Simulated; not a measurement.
# Layer-resolved density of states of 1T-CoCl₂ under honeycomb BeS

The density of states of 1T-CoCl₂ under honeycomb BeS, projected onto the atoms of each layer (r²SCAN-D4, 18 × 18 k-points in the plane). Symbols along the top name the layers, the dashed line is the valence edge. The brightest or darkest 1 % of values share one colour.

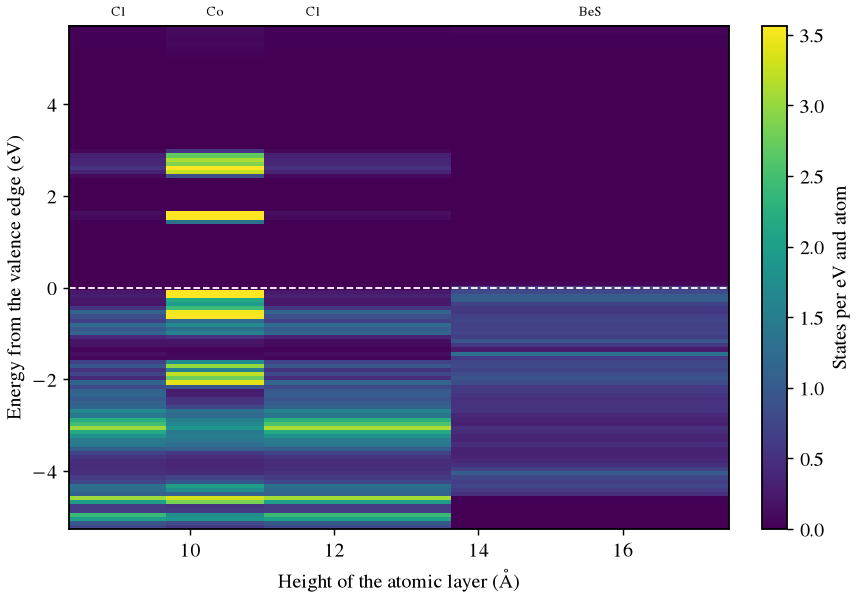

On this mesh of k-points the gap is 1.36 eV, and no layer has states in it. In the top 1 eV of the valence band the Co layer at 10.3 Å has the most states per atom (2.25 per eV), in the lowest 1 eV of the conduction band the Co layer at 10.3 Å (0.88). Both sheets share one cell in the plane, so at least one of them is strained.

Values given without a source come from calculations.

Run time: 71 s on 4 threads of AMD EPYC 9R14 (Zen 4), shared host (SCF, bands and DOS, r2SCAN-D4, spin-polarised, BeCoSCl2, 5 atoms, k-mesh 18×18×1, cutoff 500 eV).
